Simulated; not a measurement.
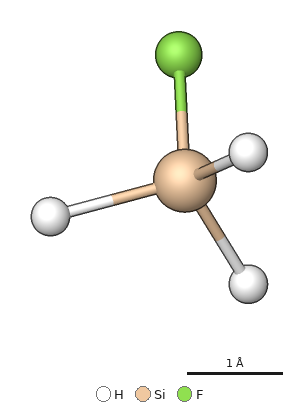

SiH3F, before the relaxation. Style: ball-and-stick. Shown from a free direction.

Computed with RKS PBE0-D4/def2-TZVP.

Input file:
```yaml
crystal:
  periodic: [false, false, false]
  atoms:
    - {symbol: H, position_ang: [-0.588089, 0.277956, 1.559262]}
    - {symbol: Si, position_ang: [-0.875099, 0.892324, 0.245228]}
    - {symbol: F, position_ang: [-1.335577, -0.235771, -0.800600]}
    - {symbol: H, position_ang: [0.282027, 1.639541, -0.292592]}
    - {symbol: H, position_ang: [-2.035424, 1.812929, 0.376946]}
basis:
  gaussian: {orbitals: def2-TZVP}
hamiltonian: {xc: pbe0, dispersion: d4}
relax: {f_tol: 0.005, max_steps: 200}
```

Command:
```bash
dft run in.yaml --threads 4 --pin off --events-out ev --progress --plain --max-ram 9574MiB
```

Where does the relaxation end?

Answer. After 3 geometry steps the energy has fallen by 0.014 eV. The largest force component goes from 0.57 to 0.0011 eV/Å. The atom that moves furthest after the best rigid fit is F3 (0.029 Å). Largest moves by element: F 0.029 Å, Si 0.029 Å, H 0.026 Å. Near-neighbour distances that change, for instance: Si2–F3 1.606 → 1.600 Å, Si2–H5 1.487 → 1.482 Å. Among the angles between lasting bonds that change: F3–Si2–H5 105.6° → 108.3°. The run took 1.2 s on 4 threads of Intel Xeon 6975P-C (shared host).

The structure at the end:

```xyz
5

H    -0.5797    0.2699    1.5430
Si   -0.9002    0.9063    0.2438
F    -1.3080   -0.2423   -0.7925
H     0.2828    1.6195   -0.2926
H    -2.0471    1.8336    0.3866
```
